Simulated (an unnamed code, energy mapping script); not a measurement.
## EuO in the rock-salt structure: J from the energies of magnetic orders (isotropic strain to volume × 0.97)

How strongly do the moments of EuO in the rock-salt structure couple under PBEsol+U (7.8 eV)? The plan is to run several orders and fit a Heisenberg model.

Main program and level: unnamed code; PBEsol with U = 7.8 eV on Eu f; plane waves, collinear spin, no spin–orbit coupling.

## (1) The starting structure

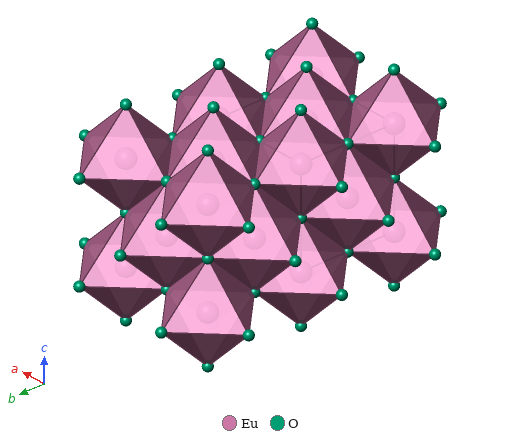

The starting structure, seen from a free direction (europium pink, oxygen teal). 1×2×1 cells are drawn. This picture shows the conventional cell, with its axes. Some periodic images of atoms are drawn too.

This cell was built for the study (rocksalt prototype, lattice guessed from radii), not taken from an experiment; the compound need not form in this structure.

The parent cell was relaxed beforehand in the unnamed code under PBE with U = 6.9 eV on Eu f, from parallel moments.

This cell differs from the relaxed one by: isotropic strain to volume × 0.97. Atoms follow the cell and are not relaxed.

The U corrects the self-interaction that lets semilocal functionals spread d and f electrons too far. Its value here is typed, not computed.

## (2) Parallel start in cell A (4 atoms)

The parallel order is the zero of energy for this cell and mesh.

input.yaml reads:

```yaml
crystal:
  lattice:
    - [0.0, -2.5663707318, -2.5663707318]
    - [0.0, 2.5663707318, -2.5663707318]
    - [5.1327414636, 0.0, 0.0]
  atoms:
    - { symbol: Eu, position: [0.5, 0.5, 0.5], spin: 7.0 }
    - { symbol: Eu, position: [0.0, 0.0, 0.0], spin: 7.0 }
    - { symbol: O, position: [0.5, 0.5, 0.0] }
    - { symbol: O, position: [0.0, 0.0, 0.5] }
magnetization:
  spin_polarized: true
kpoints:
  mp_grid: { grid: [7, 7, 5] }
hamiltonian:
  xc: pbesol
  hubbard: { sites: [{ species: Eu, l: f, u_eff: 7.8 }] }
scf:
  occupations: { method: fermi_dirac, width: 0.04 }
output:
  eigenvalues: true
```

Run with:

```sh
$ dft run input.yaml --threads 1 --pin off --max-ram 3072MiB --backend cpu --events-out ev --progress --plain --runs-dir out
```

Numbers of over 12 decimals in the logs are rounded to 6 here.

Log:

```text
Eu: projections on atomic orbitals take those of the free atom [Kr 4d10] 4f7 5s2 5p6 5d0 6s2, of charge +0.00 (hamiltonian.pseudopotentials.projection_atoms); the dataset's partial waves leave at most 1.0e-3 of an orbital's norm unspanned inside its sphere
O: projections on atomic orbitals take those of the free atom [He] 2s2 2p4, of charge +0.00 (hamiltonian.pseudopotentials.projection_atoms); the dataset's partial waves leave at most 1.9e-8 of an orbital's norm unspanned inside its sphere
Engine: dft, aarch64-unknown-linux-gnu
Pseudopotentials: kind: paw
Pseudopotential: Eu, paw, valence charge 17, recommended cutoff 420 eV (normal), Eu.paw
Pseudopotential: O, paw, valence charge 6, recommended cutoff 420 eV (normal), O.paw
Functional definition: PBEsol
  exchange = pbesol_x
  correlation = pbesol_c
Crystal: 4 atoms, lattice volume = 67.611 Å³
Basis set: ecut = 420 eV, 1297 PW (Γ)
Bands: 39, of which v1, the nominal top of the filled ones, is band 23 counted from 1 (22 counted from 0)
Symmetry: 32 space group operations
Space group: Fm-3m (ITA 225), of the structure as read, at distance tolerance 4.1e-5 Å
Magnetic group: BNS 225.116 (UNI 1618), of the structure as read, at distance tolerance 4.1e-5 Å
k-points: 30 of 245
Non-local potential: Eu, projectors of the file, l = 0: 3, l = 1: 2, l = 2: 2, l = 3: 3
Non-local potential: O, projectors of the file, l = 0: 2, l = 1: 2, l = 2: 1
PAW form: soft (Blöchl's): semilocal exchange-correlation on the pseudo side does not see the compensation charge
PAW frozen core: Eu, regenerated for the run's functional, and the local potential with it (the file was generated under x = pbe(κ = 0.804, μ = 0.219515), c = pbe(β = 0.066725))
PAW frozen core: O, regenerated for the run's functional, and the local potential with it (the file was generated under x = pbe(κ = 0.804, μ = 0.219515), c = pbe(β = 0.066725))
PAW one-centre angular grid: Eu, 590 points (default); XC on 64 Gauss nodes
PAW one-centre angular grid: O, 110 points (default); XC on 64 Gauss nodes
Initial density: superposition of atomic densities (chi_scale 0.1, normalization cell)
Initial wavefunctions: pseudopotential atomic-orbital guess
Functional: x = pbesol(κ = 0.804, μ = 0.123457), c = pbesol(β = 0.046)
SCF iter   1: F=—  HF=-18453.933192 eV  |F-HF|=—  |Δ(HF+E_count)|=         —  Δρ=8.10e-2 (↑8.10e-2 ↓6.75e-2)  dr2=1.14e1  dr2_m=9.99e-1  M=14.000 μB ∫|m|=14.144 μB  β_m=0.30  ethr=3.10e-3  ⟨swp⟩=5.5  Hψ=9056  notcnv=0  defer=14
preconditioner: auto → Resta (q_TF=auto, 2.559 Å⁻¹)  ε∞=4.2  [insulator: Δε(μ)=0.258 eV  Ē_g=16.368 eV  σ=0.040 eV  W_gap=0.92  n_scr=20 (ndim 8)  ℏωp=29.3 eV  f_vac=0.000  D(μ)=0.04/eV (n_scr^D=0)  ε∞_Penn≈4.2]
spin=Collinear: Resta preconditioning applied to the charge; magnetization (m = ρ↑ − ρ↓) channel mixes plain (no charge-response kernel on spin).
SCF iter   2: F=—  HF=-18453.470108 eV  |F-HF|=—  |Δ(HF+E_count)|=   4.63e-1  Δρ=4.45e-2 (↑4.45e-2 ↓3.33e-2)  dr2=2.24e0  dr2_m=4.61e-1  M=14.000 μB ∫|m|=14.241 μB  β_m=0.41  ethr=3.10e-3  ⟨swp⟩=3.0  Hψ=5335  notcnv=0
SCF iter   3: F=—  HF=-18455.082614 eV  |F-HF|=—  |Δ(HF+E_count)|=    1.61e0  Δρ=2.35e-2 (↑2.35e-2 ↓1.48e-2)  dr2=4.93e-1  dr2_m=9.90e-2  M=14.000 μB ∫|m|=14.311 μB  β_m=0.69  ethr=3.10e-3  ⟨swp⟩=3.6  Hψ=6020  notcnv=0  defer=1
SCF iter   4: F=—  HF=-18455.797158 eV  |F-HF|=—  |Δ(HF+E_count)|=   7.15e-1  Δρ=2.70e-3 (↑2.70e-3 ↓2.63e-3)  dr2=1.26e-2  dr2_m=1.58e-3  M=14.000 μB ∫|m|=14.372 μB  β_m=0.68  ethr=1.07e-3  ⟨swp⟩=3.4  Hψ=5547  notcnv=0  defer=1
SCF iter   5: F=—  HF=-18455.843522 eV  |F-HF|=—  |Δ(HF+E_count)|=   4.64e-2  Δρ=4.38e-3 (↑4.38e-3 ↓1.63e-3)  dr2=1.20e-2  dr2_m=2.93e-3  M=14.000 μB ∫|m|=14.374 μB  β_m=0.71  ethr=2.74e-5  ⟨swp⟩=3.6  Hψ=5461  notcnv=0  defer=2
SCF iter   6: F=—  HF=-18455.852524 eV  |F-HF|=—  |Δ(HF+E_count)|=   9.00e-3  Δρ=1.32e-3 (↑1.32e-3 ↓8.44e-4)  dr2=1.72e-3  dr2_m=2.28e-4  M=14.000 μB ∫|m|=14.382 μB  β_m=0.86  ethr=2.61e-5  ⟨swp⟩=3.1  Hψ=4928  notcnv=0  defer=2
SCF iter   7: F=—  HF=-18455.858059 eV  |F-HF|=—  |Δ(HF+E_count)|=   5.54e-3  Δρ=5.89e-4 (↑5.89e-4 ↓3.32e-4)  dr2=2.79e-4  dr2_m=7.65e-5  M=14.000 μB ∫|m|=14.398 μB  β_m=0.93  ethr=3.73e-6  ⟨swp⟩=2.7  Hψ=4884  notcnv=0
SCF iter   8: F=—  HF=-18455.858303 eV  |F-HF|=—  |Δ(HF+E_count)|=   2.45e-4  Δρ=1.37e-4 (↑1.37e-4 ↓2.76e-5)  dr2=9.37e-6  dr2_m=3.66e-6  M=14.000 μB ∫|m|=14.405 μB  β_m=0.96  ethr=6.06e-7  ⟨swp⟩=2.3  Hψ=4424  notcnv=0
SCF iter   9: F=—  HF=-18451.083827 eV  |F-HF|=—  |Δ(HF+E_count)|=         —  Δρ=7.79e-2 (↑7.79e-2 ↓7.75e-3)  dr2=3.17e0  dr2_m=1.01e0  M=13.168 μB ∫|m|=13.417 μB  β_m=0.96  ethr=2.17e-10  ⟨swp⟩=3.1  Hψ=8517  notcnv=0
Mixer restart at iter 9: flushing history
[...]
SCF iter  14: F=—  HF=-18452.190237 eV  |F-HF|=—  |Δ(HF+E_count)|=   4.50e-1  Δρ=9.36e-3 (↑9.36e-3 ↓6.65e-4)  dr2=4.02e-2  dr2_m=1.47e-2  M=12.852 μB ∫|m|=13.064 μB  β_m=0.67  ethr=2.04e-8  ⟨swp⟩=5.0  Hψ=9658  notcnv=0  recentre
SCF iter  15: F=—  HF=-18452.340901 eV  |F-HF|=—  |Δ(HF+E_count)|=   1.51e-1  Δρ=4.34e-3 (↑4.34e-3 ↓4.40e-4)  dr2=7.89e-3  dr2_m=3.26e-3  M=12.898 μB ∫|m|=13.119 μB  β_m=0.84  ethr=2.04e-8  ⟨swp⟩=4.8  Hψ=9278  notcnv=0
SCF iter  16: F=—  HF=-18452.468593 eV  |F-HF|=—  |Δ(HF+E_count)|=   1.28e-1  Δρ=2.48e-4 (↑2.48e-4 ↓7.71e-5)  dr2=3.91e-5  dr2_m=1.17e-5  M=12.950 μB ∫|m|=13.181 μB  β_m=0.92  ethr=2.04e-8  ⟨swp⟩=4.7  Hψ=8936  notcnv=0
SCF iter  17: F=—  HF=-18452.594157 eV  |F-HF|=—  |Δ(HF+E_count)|=   1.26e-1  Δρ=5.18e-3 (↑5.18e-3 ↓5.88e-4)  dr2=1.43e-2  dr2_m=4.34e-3  M=13.019 μB ∫|m|=13.255 μB  β_m=0.89  ethr=2.04e-8  ⟨swp⟩=2.4  Hψ=4164  notcnv=0  recentre
Initial density: handed on by an earlier stage of this run
iter 1 solved again at ethr=2.46e-8 eV; its pass at ethr=2.17e-6 eV (dr2=1.13e-5 eV) is discarded
SCF iter   1: F=—  HF=-18455.858344 eV  |F-HF|=—  |Δ(HF+E_count)|=         —  Δρ=2.56e-4 (↑2.56e-4 ↓2.39e-5)  dr2=3.40e-5  dr2_m=1.12e-5  M=14.000 μB ∫|m|=14.405 μB  ethr=2.46e-8  ⟨swp⟩=2.8  Hψ=18061  notcnv=0
iteration 1: the SCF starts in the orbital order of the open f shells that the search before it chose, by its bands or by converging an SCF in each of two, with that order's moments; no other order was found more than 0.2 meV higher (one found slightly lower counts as degenerate)
preconditioner: auto → Resta (q_TF=auto, 2.559 Å⁻¹)  ε∞=4.5  [insulator: Δε(μ)=0.659 eV  Ē_g=15.712 eV  σ=0.040 eV  W_gap=1.00  n_scr=20 (ndim 8)  ℏωp=29.3 eV  f_vac=0.000  D(μ)=0.00/eV (n_scr^D=0)  ε∞_Penn≈4.5]
spin=Collinear: Resta preconditioning applied to the charge; magnetization (m = ρ↑ − ρ↓) channel mixes plain (no charge-response kernel on spin).
SCF iter   2: F=—  HF=-18455.858385 eV  |F-HF|=—  |Δ(HF+E_count)|=   4.15e-5  Δρ=2.92e-4 (↑2.92e-4 ↓1.78e-4)  dr2=9.40e-5  dr2_m=8.08e-6  M=14.000 μB ∫|m|=14.406 μB  β_m=0.30  ethr=2.46e-8  ⟨swp⟩=3.2  Hψ=5591  notcnv=0
SCF iter   3: F=—  HF=-18455.858352 eV  |F-HF|=—  |Δ(HF+E_count)|=   3.35e-5  Δρ=7.12e-5 (↑7.12e-5 ↓6.90e-5)  dr2=9.14e-6  dr2_m=5.90e-7  M=14.000 μB ∫|m|=14.407 μB  β_m=0.35  ethr=2.46e-8  ⟨swp⟩=2.0  Hψ=3858  notcnv=0
SCF iter   4: F=—  HF=-18455.858349 eV  |F-HF|=—  |Δ(HF+E_count)|=   2.62e-6  Δρ=2.58e-5 (↑2.00e-5 ↓2.58e-5)  dr2=3.49e-7  dr2_m=2.52e-7  M=14.000 μB ∫|m|=14.407 μB  β_m=0.67  ethr=1.99e-8  ⟨swp⟩=2.0  Hψ=3410  notcnv=0
SCF iter   5: F=-18455.858349 eV  HF=-18455.858349 eV  |F-HF|=5.46e-9  |Δ(HF+E_count)|=   1.78e-7  Δρ=8.65e-6 (↑8.65e-6 ↓8.54e-6)  dr2=3.51e-8  dr2_m=3.35e-8  M=14.000 μB ∫|m|=14.407 μB  ethr=2.17e-10  ⟨swp⟩=6.1  Hψ=8880  notcnv=0
SCF 1 converged in 5 iterations: F = -18455.858349 eV  dr2 = 3.51e-8
  greatest PAW one-centre occupation: 1.000 electrons in one spin orbital (limit 2), on the Eu atom at site 1 (counted from 0), in its partial waves of l = 0
SCF converged after 22 iterations (17 of them in the search for the orbital order of the open f shells)
Magnetization: 14.0000 μB (30.0000 up, 16.0000 down)
Absolute magnetization: 14.4072 μB (∫|ρ↑−ρ↓|, with the PAW one-centre terms)
Spin contamination: 0.0267 ħ² per cell (⟨S²⟩ above its minimum at these occupations)
Per-site moments (μB) at R_I (Å): [(6.759505, 1.058628), (6.759505, 1.058628), (-0.088032, 1.058628), (-0.088032, 1.058628)]
Free energy (F): -18455.858349 eV
Harris-Foulkes:  -18455.858349 eV  (|F-HF|=5.46e-9)
Internal energy: -18455.858347 eV  (E = F + TS)
E sigma→0 (E₀):  -18455.858348 eV
Entropy (-TS):   -0.000002 eV (-0.001 meV/atom)
Fermi energy:    12.504008 eV
--- Per-component energies (eV) ---
  E_band       = 95.243332
  E_kinetic    = 1053.828224
  E_local      = -3923.518277  (includes V_loc(G=0)·N_el)
  E_nonlocal   = 1061.472800
  E_hartree    = 1539.886670
  E_xc         = -499.088276
  E_vxc        = -593.845086  (∫ρ·V_xc dr)
  E_hubbard    = 0.458156  (on-site DFT+U / exact-exchange correction)
  E_vhub       = -53.507556  (the Hubbard potential's part of the band-sum identity)
  E_paw        = -12886.135621  (= ΣΔE_a)
  E_vpaw       = -528.970734  (= ΣTr[D̂ρ^β])
  E_aug_tail   = 0.004798  (compensation charges beyond the density's cutoff)
  E_ewald      = -4804.011059
  E_core_change = 1.244238  (= ΣΔE_core)
  E_smearing   = -0.000002  (= −TS)
  E_closure    = -0.000000  (closes the sum)
  Σ components = -18455.858349   (vs F -18455.858349, Δ=0.00e0)
--- Band table (eV; the first three rows and the last of 60) ---
  k-point 0 ↑: bands = [... 19 lower, 10.9507, 10.9507, 11.0241, 11.0825, 11.0825, 11.0829, 11.8825, 11.8825, ... 12 higher]
  k-point 1 ↑: bands = [... 19 lower, 10.9405, 10.9409, 10.9496, 11.0512, 11.0512, 11.0556, 11.7645, 11.8669, ... 12 higher]
  k-point 2 ↑: bands = [... 19 lower, 10.9376, 10.9376, 10.9821, 10.9821, 10.9876, 11.0754, 11.3344, 11.8583, ... 12 higher]
  k-point 29 ↓: bands = [... 19 lower, 17.6144, 19.5031, 19.5942, 21.6678, 21.8076, 22.2054, 22.2835, 22.6835, ... 12 higher]
Occupation matrices written to <dir>
```

Wall time 3.2 min (1 thread of Arm Neoverse V2, shared host); peak memory 0.45 GiB.

The column dr2 measures how far the density is from self-consistency, as an energy; F and HF (Harris–Foulkes) agree once it is small.

Spin moment in the sphere by atom:

```csv
atom,spin moment in the sphere (μB)
Eu1,6.76
Eu2,6.76
O3,-0.09
O4,-0.09
```

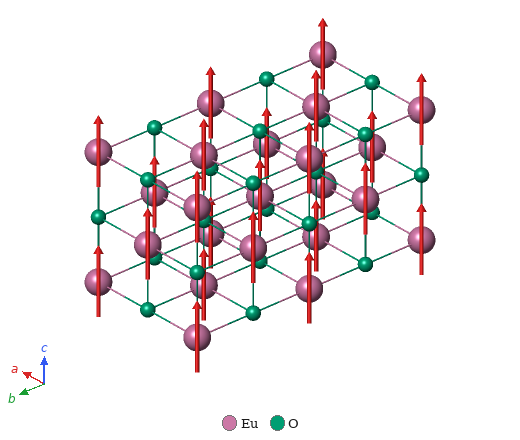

Spin moment in the sphere as arrows, the longest 6.76 μB. Up and down stand for the sign. Arrows give size and sign along the axis of quantisation, drawn up and down the page. 1×2×1 conventional cells are drawn. Some periodic images of atoms are drawn too.

The run ends ferromagnetic.

## (3) Run 2 (compensated +−; cell A, 4 atoms)

This order reverses 8 of the 12 neighbours at 3.63 Å and 0 of the 6 neighbours at 5.13 Å, counted for an average magnetic atom.

input.yaml: that of step 2 with these lines changed.

```diff
@@ -7,3 +7,3 @@
     - { symbol: Eu, position: [0.5, 0.5, 0.5], spin: 7.0 }
-    - { symbol: Eu, position: [0.0, 0.0, 0.0], spin: 7.0 }
+    - { symbol: Eu, position: [0.0, 0.0, 0.0], spin: -7.0 }
     - { symbol: O, position: [0.5, 0.5, 0.0] }
```

Log:

```text
[...]
Crystal: 4 atoms, lattice volume = 67.611 Å³
Basis set: ecut = 420 eV, 1297 PW (Γ)
Bands: 39, of which v1, the nominal top of the filled ones, is band 23 counted from 1 (22 counted from 0)
Symmetry: 16 space group operations
[...]
k-points: 30 of 245
[...]
Starting magnetic order: antiferromagnet; a translation exchanges its spin sublattices: spin-degenerate at every k-point
[...]
SCF iter   1: F=—  HF=-18453.874550 eV  |F-HF|=—  |Δ(HF+E_count)|=         —  Δρ=7.48e-2 (↑7.44e-2 ↓7.48e-2)  dr2=1.14e1  dr2_m=9.99e-1  M=0.000 μB ∫|m|=13.744 μB  β_m=0.30  ethr=3.10e-3  ⟨swp⟩=5.5  Hψ=8605  notcnv=0  defer=29
[...]
spin=Collinear: Kerker preconditioning applied to the charge; magnetization (m = ρ↑ − ρ↓) channel mixes plain (no charge-response kernel on spin).
SCF iter   2: F=—  HF=-18453.652472 eV  |F-HF|=—  |Δ(HF+E_count)|=   2.22e-1  Δρ=4.30e-2 (↑4.30e-2 ↓4.28e-2)  dr2=3.29e0  dr2_m=4.65e-1  M=0.000 μB ∫|m|=13.848 μB  β_m=0.45  ethr=3.10e-3  ⟨swp⟩=3.1  Hψ=5196  notcnv=0
[...]
SCF iter   6: F=-18455.819450 eV  HF=-18455.819450 eV  |F-HF|=3.14e-9  |Δ(HF+E_count)|=   1.26e-8  Δρ=5.37e-6 (↑5.37e-6 ↓3.08e-6)  dr2=2.18e-8  dr2_m=5.65e-9  M=0.000 μB ∫|m|=14.058 μB  ethr=2.17e-10  ⟨swp⟩=5.4  Hψ=7682  notcnv=0
SCF 1 converged in 6 iterations: F = -18455.819450 eV  dr2 = 2.18e-8
[...]
SCF converged after 14 iterations (8 of them in the search for the orbital order of the open f shells)
Magnetization: 0.0000 μB (23.0000 up, 23.0000 down)
Absolute magnetization: 14.0600 μB (∫|ρ↑−ρ↓|, with the PAW one-centre terms)
[...]
Per-site moments (μB) at R_I (Å): [(6.747253, 1.058628), (-6.747251, 1.058628), (0.029667, 1.058628), (-0.029660, 1.058628)]
Free energy (F): -18455.819450 eV
[...]
Internal energy: -18455.819450 eV  (E = F + TS)
E sigma→0 (E₀):  -18455.819450 eV
Fermi energy:    12.597495 eV
[...]
--- Band table (eV; the first three rows and the last of 60) ---
  k-point 0 ↑: bands = [... 19 lower, 11.2597, 11.7086, 11.9668, 11.9668, 13.1692, 14.1153, 16.2413, 16.2413, ... 12 higher]
  k-point 1 ↑: bands = [... 19 lower, 11.1709, 11.4435, 11.9397, 11.9397, 13.3643, 14.6923, 15.9111, 16.7045, ... 12 higher]
  k-point 2 ↑: bands = [... 19 lower, 11.0200, 11.2431, 11.9055, 11.9055, 13.8485, 15.1054, 15.6387, 16.8086, ... 12 higher]
  k-point 29 ↓: bands = [... 19 lower, 11.0679, 11.1221, 11.1312, 11.2717, 15.3262, 15.4520, 17.3063, 17.3422, ... 12 higher]
Occupation matrices written to <dir>
```

Run time: 33 s. Hardware: 1 thread; peak memory 0.45 GiB.

Spin moment in the sphere by atom:

```csv
atom,spin moment in the sphere (μB)
Eu1,6.75
Eu2,-6.75
O3,0.03
O4,-0.03
```

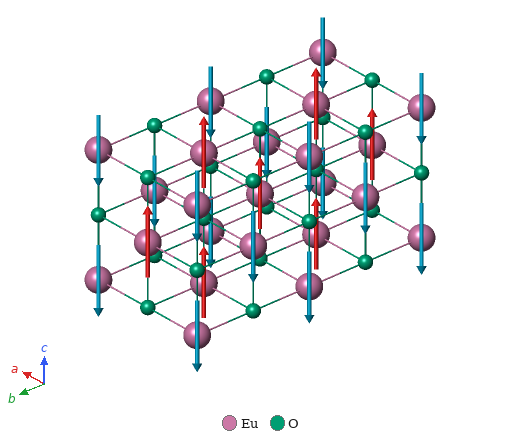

Spin moment in the sphere as arrows, the longest 6.75 μB. Up and down stand for the sign. Arrows give size and sign along the axis of quantisation, drawn up and down the page. The two directions have two colours. 1×2×1 conventional cells are drawn. Some periodic images of atoms are drawn too.

The run ends antiferromagnetic, 19.45 meV a magnetic atom above the parallel order of its cell.

## (4) Parallel start in cell B (4 atoms)

The parallel order again, as the reference for this cell.

This run holds the same structure in another cell (c 5.133 → 6.286 Å, α 90.0 → 73.2°, β 90.0 → 73.2°, γ 90.0 → 60.0°).

input.yaml, the sections that differ from step 3:

```yaml
crystal:
  lattice:
    - [0.0, -2.5663707318, -2.5663707318]
    - [-2.5663707318, 0.0, -2.5663707318]
    - [2.5663707318, 2.5663707318, -5.1327414636]
  atoms:
    - { symbol: Eu, position: [0.5, 0.5, 0.5], spin: 7.0 }
    - { symbol: Eu, position: [0.0, 0.0, 0.0], spin: 7.0 }
    - { symbol: O, position: [0.75, 0.75, 0.75] }
    - { symbol: O, position: [0.25, 0.25, 0.25] }
kpoints:
  mp_grid: { grid: [8, 8, 8] }
# magnetization, hamiltonian, scf, output: as in step 3
```

Log:

```text
[...]
Crystal: 4 atoms, lattice volume = 67.611 Å³
Basis set: ecut = 420 eV, 1297 PW (Γ)
Bands: 39, of which v1, the nominal top of the filled ones, is band 23 counted from 1 (22 counted from 0)
Symmetry: 24 space group operations
[...]
k-points: 65 of 512
[...]
k-point 1 ↑: bands = [... 19 lower, 10.7968, 11.0683, 11.0683, 11.0714, 11.0714, 11.0823, 11.0917, 11.1045, ... 12 higher]
  k-point 2 ↑: bands = [... 19 lower, 10.8280, 11.0312, 11.0312, 11.0835, 11.0905, 11.1444, 11.1510, 11.1510, ... 12 higher]
  k-point 64 ↓: bands = [... 19 lower, 18.6008, 19.5975, 20.2697, 20.3428, 21.0854, 22.0325, 22.5608, 22.6668, ... 12 higher]
Occupation matrices written to <dir>
[key lines of the parts left out:]
SCF converged after 23 iterations (18 of them in the search for the orbital order of the open f shells)
Magnetization: 14.0000 μB (30.0000 up, 16.0000 down)
Free energy (F): -18455.858976 eV
Fermi energy:    12.489174 eV
```

Elapsed: 6.7 min, on 1 thread; peak memory 0.61 GiB.

The run ends ferromagnetic. For each magnetic atom its energy differs from the parallel run of the first cell by -0.31 meV, an error that one common reference would have brought in.

[end of part 1 of 2]

[Logs and program files are shortened in this print: banners, set-up blocks, solver, clock and traceback lines can be left out without a mark of their own.]

[Logs are printed without paths, hosts, clocks, repeated set-up lines and the standing remarks that a program may print on its own settings, such as how far it seeks lower states.]

[Hosts, paths, dates, database ids (printed as entryN), source tags and the programs' standing remarks are cut or masked in the printed files.]

[Where a cell is said to come from a database of computed structures, the database is the Materials Project.]
